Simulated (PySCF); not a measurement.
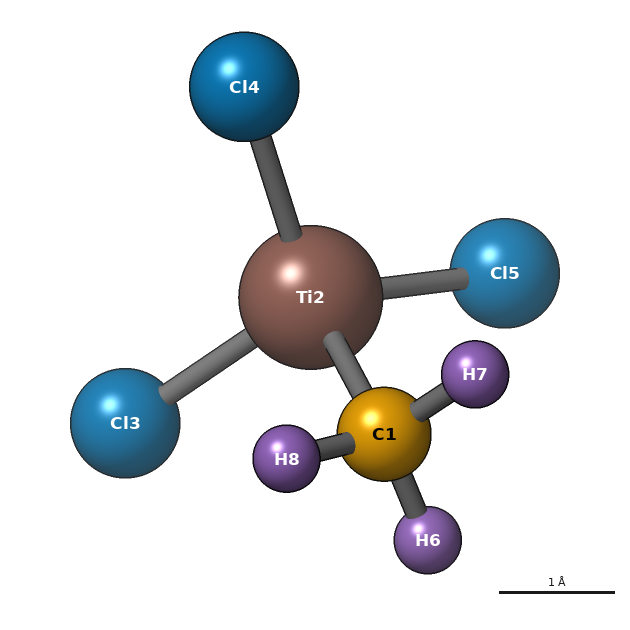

The view is orthographic, and the bar gives the scale. Charge 0, singlet. Computed geometry: PBE0-D3(BJ)/def2-SVP optimisation. No frequency run is at hand to confirm it as a minimum.

Give an XYZ file in the frame of the picture: x to the right, y up, z towards the viewer, origin at the mean of the atomic positions.

```xyz
8
CH3Cl3Ti
C    0.34  -0.64   0.80
Ti  -0.30   0.56  -0.68
Cl  -1.92  -0.55  -1.59
Cl  -0.88   2.40   0.30
Cl   1.40   0.77  -2.00
H    0.73  -1.57   0.35
H    1.14  -0.12   1.35
H   -0.51  -0.86   1.46
```

Run time: the PBE0-D3(BJ)/def2-SVP geometry optimisation behind this (8 atoms in its input) needed 58 s on one thread of Arm Neoverse V1, with a peak memory of 0.48 GiB. The host was shared with other jobs.
